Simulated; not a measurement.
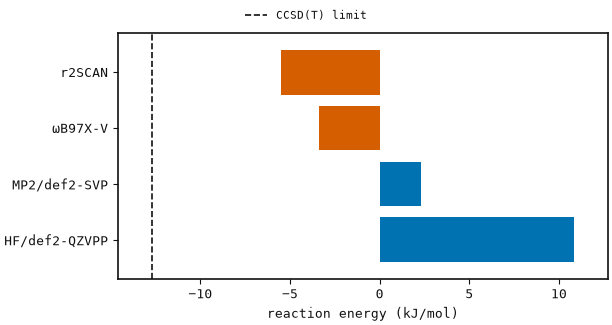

Electronic reaction energy of CH₅ClGeO ([CH3][GeH]([OH])[Cl]) + CH₄S (CS) → C₂H₇ClGeS (C[S][GeH]([CH3])[Cl]) + H₂O (O) (SMILES in brackets) at several levels (functionals in def2-TZVPP unless a basis is named), isolated molecules at PBE0-D4 triple-zeta geometries, minima by their frequencies, no zero-point or thermal terms. The line is frozen-core CCSD(T) at the basis limit (MP2 extrapolated from triple and quadruple zeta, plus CCSD(T) less MP2 in a smaller set). No dispersion term is added to r2SCAN. The distance of MP2/def2-SVP to the limit includes basis error. The limit lies 5.8 kJ/mol from CCSD(T)/def2-TZVPP, so the line itself is uncertain by a part of that.

Q: Which level comes closest to the line (CCSD(T) limit), and which misses most?

A: Closest r2SCAN (−5.5 kJ/mol), against −12.7 kJ/mol; farthest HF/def2-QZVPP (10.8 kJ/mol).

Q: What range do the values span, the line included?

A: From −12.7 kJ/mol (CCSD(T) limit) to 10.8 kJ/mol (HF/def2-QZVPP).

Caveats: no scalar relativity up to krypton; outer-core shells are correlated without core-valence functions, which makes the correlated values less sure; one conformer of each flexible molecule.
